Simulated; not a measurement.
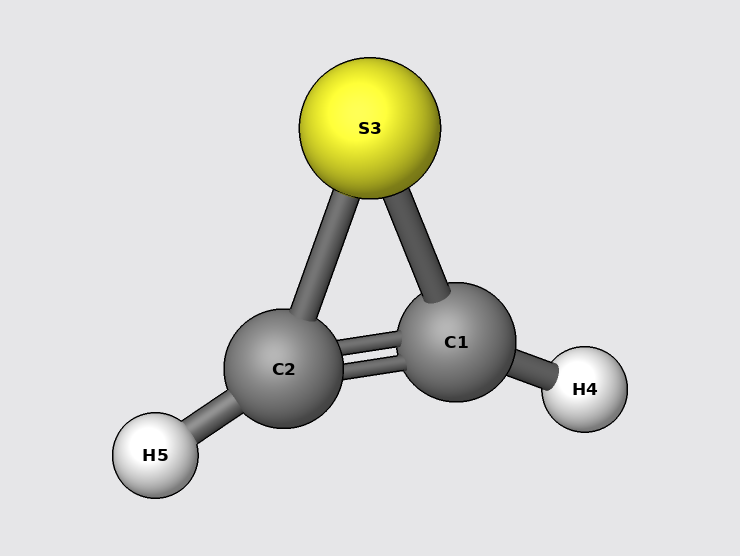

The questions are on Mulliken charges. The computed structure is the end point of a PBE0-D4/def2-TZVP optimisation. No frequency run is at hand to confirm it as a minimum. Level of theory: RKS PBE0-D4/def2-TZVP.

Give the Mulliken charges atom by atom.

```tsv
atom	value (e)
C1	−0.10
C2	−0.10
S3	−0.18
H4	0.19
H5	0.19
```

Mulliken values depend strongly on the basis set and can even reverse the polarity of a bond.

The PBE0-D4/def2-TZVP relaxation behind this (5 atoms in its input) took 7.5 s of wall time on 2 threads of Arm Neoverse V2. The host was shared, so the time is rough. The program was a development build.
